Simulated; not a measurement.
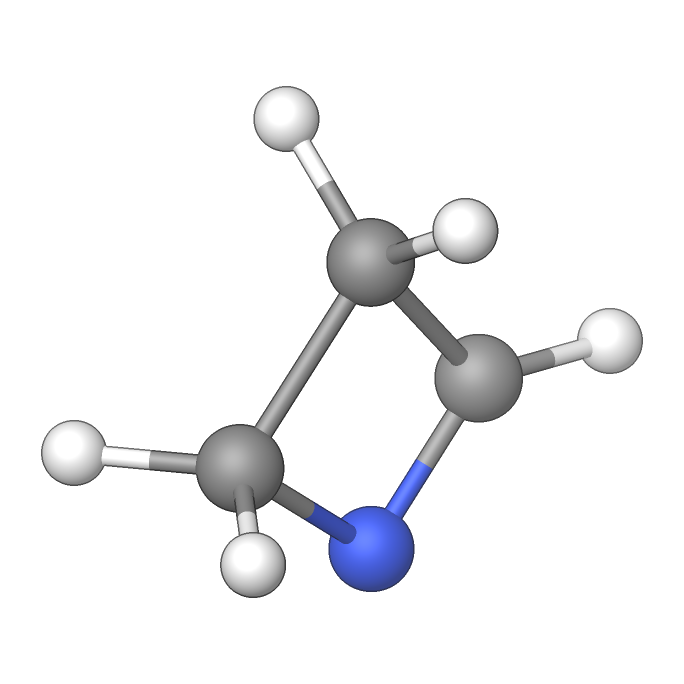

A ball-and-stick model of a molecule. Every bond is drawn as one stick, whatever its order. Colours: carbon grey, nitrogen blue, hydrogen white.

The geometry was computed by an optimisation with PBE0-D4/def2-TZVP. No frequency run is at hand to confirm it as a minimum.

Description:

Formula C3H5N. The point group is Cs. Coordination, clear cases only: 1 C trigonal planar; 1 N bent.

The parts below concern this one geometry. Atoms keep their numbers from picture to picture.

**Shape**

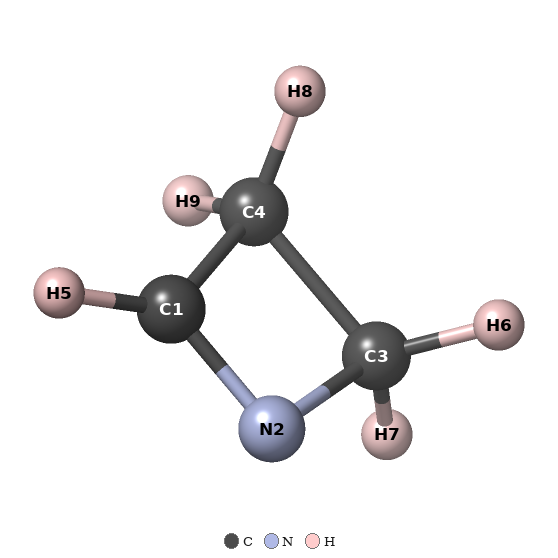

The atoms are numbered. No frequency run is at hand to confirm it as a minimum.

Which atoms are bonded, and how long are the bonds?

```csv
bond,length (Å)
C1–N2,1.280
C1–C4,1.496
C1–H5,1.090
N2–C3,1.485
C3–C4,1.547
C3–H6,1.092
C3–H7,1.092
C4–H8,1.092
C4–H9,1.092
```

**Electronic properties**

No frequency run is at hand to confirm it as a minimum. Level of theory: RKS PBE0-D4/def2-TZVPP.

What does the calculation give?

- HOMO energy (Kohn–Sham orbital): −7.47 eV
- LUMO energy (Kohn–Sham orbital): −0.11 eV
- HOMO–LUMO gap: 7.36 eV
- dispersion correction: −11.1 kJ/mol

**Dipole moment**

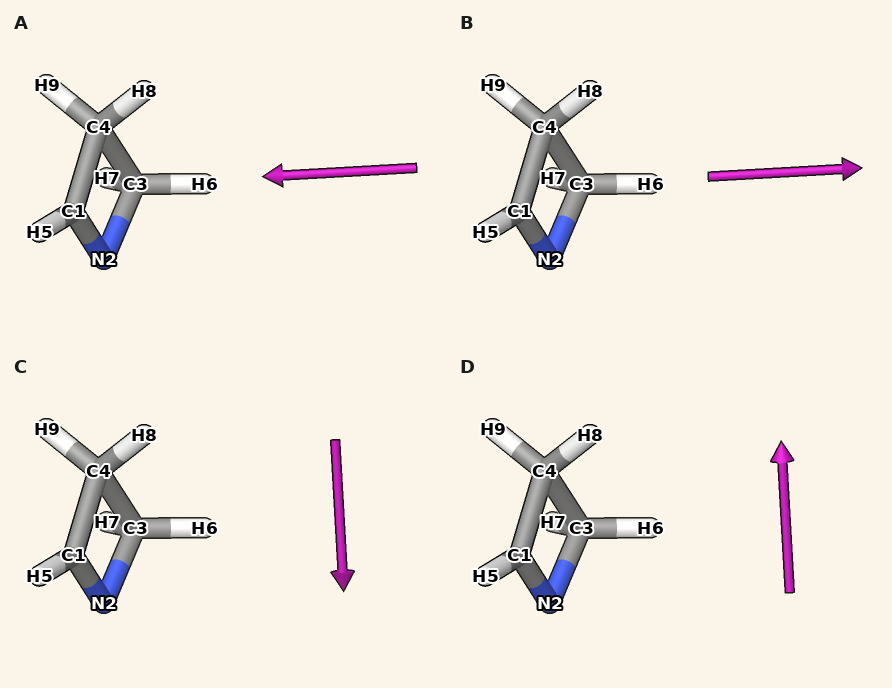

The same molecule four times, each with an arrow. No frequency run is at hand to confirm it as a minimum. Method: RKS PBE0-D4/def2-TZVP.

Question: Which arrow points along the dipole moment, from the negative to the positive end?

Answer: D. The dipole moment is 2.37 D; it points from the side of N2 to the side of H8, H9 (the outermost atoms at the two ends).

**Charges**

The questions are on Mulliken charges. No frequency run is at hand to confirm it as a minimum. Properties computed with RKS PBE0-D4/def2-TZVP.

Question: Which atom carries the highest charge (most positive or least negative)?

Answer: H5, H8, H9 (0.12 e).

Question: And the lowest?

Answer: C4 (−0.22 e).

List the Mulliken charges.

```csv
atom,value (e)
C1,−0.05
N2,−0.20
C3,−0.11
C4,−0.22
H5,0.12
H6,0.11
H7,0.11
H8,0.12
H9,0.12
```

Mulliken values depend strongly on the basis set and can even reverse the polarity of a bond.

Wall-clock times with 9 atoms in the input: PBE0-D4/def2-TZVPP, 2.6 s; PBE0-D4/def2-TZVP, 15 s. They ran on 2 threads of Arm Neoverse V1. Launch command: `dft run in.yaml --threads 2 --pin off --events-out ev --progress --plain --max-ram 4352MiB`. Each time covers all that its run computed. The hosts were shared, and the program was a development build.
